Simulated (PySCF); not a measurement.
**Au(CNMe)Cl (C2H3AuClN): what the electrons do**

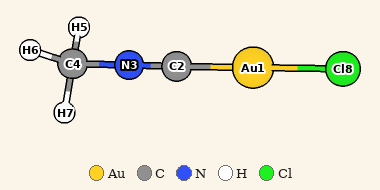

The molecule, with its atoms numbered as below. No frequency check shows the geometry to be a minimum.

Coordinates in Å:

```
Au1      0.3034   -0.0021   -0.0004
C2      -1.5660   -0.0075    0.0002
N3      -2.7245    0.0031    0.0056
C4      -4.1132    0.0069   -0.0018
H5      -4.4685    0.5644   -0.8698
H6      -4.4781    0.4801    0.9112
H7      -4.4773   -1.0205   -0.0522
Cl8      2.5060    0.0073    0.0009
```

### 1. Bonding charge

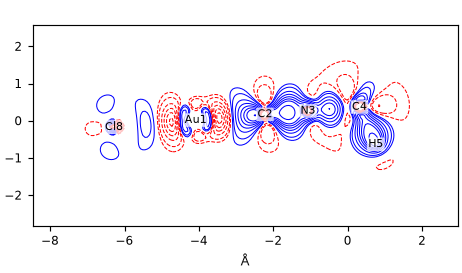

Deformation density (molecule less spherical, spin-averaged free atoms) in the plane of Au1, C2, N3, C4, H5 and Cl8; contours at ±0.05 to ±0.8 e/Å³; solid blue lines: gain, dashed red lines: loss.

Level of theory: B3LYP/def2-TZVP (PySCF), at a geometry from GFN2-xTB. Core potentials replace the inner electrons of Au; spin–orbit coupling isn't included. This is a single-reference result, which may miss multireference character in this system.

How much density has each bond in this plane gained at its critical point, relative to the free atoms?

Answer. C2–N3: +0.81 e/Å³ at the bond critical point (bond length 1.16 Å, Mayer order 2.5). C4–H5: +0.76 e/Å³ at the bond critical point (bond length 1.09 Å, Mayer order 1.0). Au1–C2: +0.12 e/Å³ at the bond critical point (bond length 1.87 Å, Mayer order 1.1). N3–C4: +0.12 e/Å³ at the bond critical point (bond length 1.39 Å, Mayer order 0.9); up to 0.6 Å beside the axis the gain reaches +0.50 e/Å³. Au1–Cl8: +0.03 e/Å³ at the bond critical point (bond length 2.20 Å, Mayer order 0.9); up to 0.6 Å beside the axis the gain reaches +0.12 e/Å³. In all, 1.9 electrons gather in the regions of gain relative to the promolecule. A small or negative value marks a very polar bond, one between electron-rich atoms, whose free-atom densities already overlap strongly, a long bond to a heavier atom, or a closed-shell contact such as a hydrogen bond.

### 2. Bond critical points

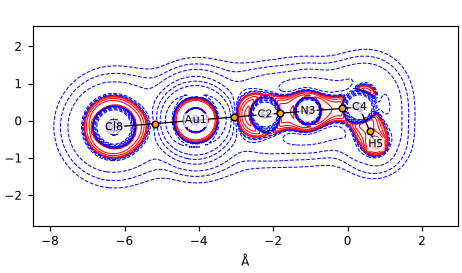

Negative Laplacian of the density (−∇²ρ) in the plane of Au1, C2, N3, C4, H5 and Cl8 (solid red lines positive, dashed blue lines negative, contours at ±0.02 to ±8 a.u.), with bond paths and bond critical points (dots).

At which bond critical points in this plane is charge locally concentrated, and at which depleted?

Answer. Concentrated (∇²ρ < 0): C4–H5 (−1.01 a.u.); N3–C4 (−0.50 a.u.). Depleted (∇²ρ > 0): C2–N3 (0.00 a.u., H = −0.884); Au1–C2 (+0.38 a.u., H = −0.118); Au1–Cl8 (+0.26 a.u., H = −0.055). A positive Laplacian with negative H is typical of metal–ligand bonds. A positive Laplacian with clearly negative H marks a strongly polar covalent bond, whose critical point lies close to the core of the less electronegative atom.

Where along N3–C4 does the critical point lie?

Answer. 0.92 Å from N3 and 0.47 Å from C4.

### 3. Local ionisation energy

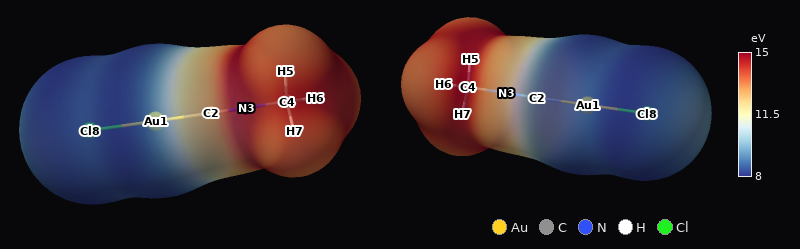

Average local ionisation energy on the surface of electron density 0.001 a.u. (back view left, front view right).

Where are the most loosely bound electrons on this surface?

Answer. The lowest value is 8.1 eV, 2.2 Å from Cl8, and at like points elsewhere. Further minima include 8.2 eV, 2.3 Å from Au1. For comparison, the highest occupied orbital lies at −7.1 eV.

What volume does the surface enclose, and what is the dipole moment?

Answer. About 130 Å³; the dipole moment is 9.2 D.

The PySCF run shown took 29 s on 1 thread of Arm Neoverse V2, on a shared host.
